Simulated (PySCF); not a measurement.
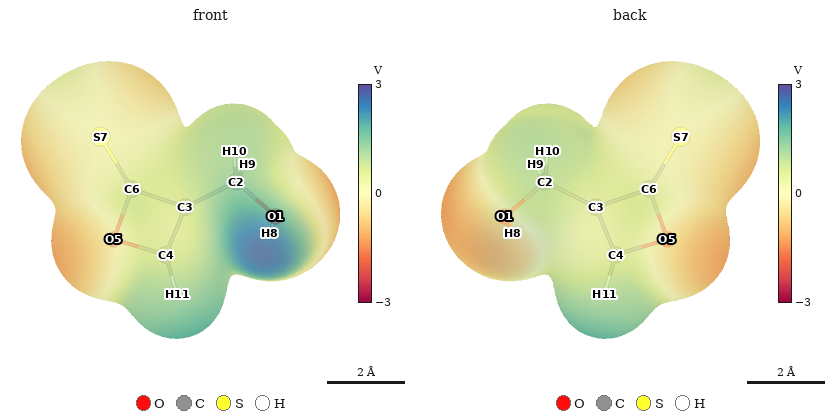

C4H4O2S. The electrostatic potential painted on the density surface at 0.002 e/bohr³, seen from the front and from behind; red is negative and blue positive.

Geometry: GFN2-xTB.

Method: B3LYP/def2-SVPD, SCF density, gas phase in PySCF.

```yaml
atoms:
  - { symbol: O, position_ang: [-1.6639, -1.1257, -0.8250] }
  - { symbol: C, position_ang: [-1.1204, -0.5045, 0.3092] }
  - { symbol: C, position_ang: [0.2391, 0.0465, 0.0754] }
  - { symbol: C, position_ang: [1.1789, 0.0457, -0.8862] }
  - { symbol: O, position_ang: [2.1113, 0.8513, -0.1823] }
  - { symbol: C, position_ang: [1.1796, 0.8851, 0.8528] }
  - { symbol: S, position_ang: [1.2772, 1.6058, 2.2732] }
  - { symbol: H, position_ang: [-1.7245, -0.4850, -1.5423] }
  - { symbol: H, position_ang: [-1.0775, -1.2795, 1.0825] }
  - { symbol: H, position_ang: [-1.7730, 0.3021, 0.6810] }
  - { symbol: H, position_ang: [1.3787, -0.3391, -1.8644] }
```

**Where is the surface potential most negative and most positive?**

The most negative region (about −1.2 V) lies over O1, the most positive (about +2.6 V) over H8. O1 is a likely acceptor of a hydrogen bond.

**How polar is the molecule by this calculation?**

Its dipole moment is 2.28 D.

The TDDFT B3LYP/def2-SVPD run behind this (11 atoms in its input) needed 28 s (wall time) on one thread of Arm Neoverse V1, with a peak memory of 0.76 GiB. The host was shared with other jobs, which can slow a run.
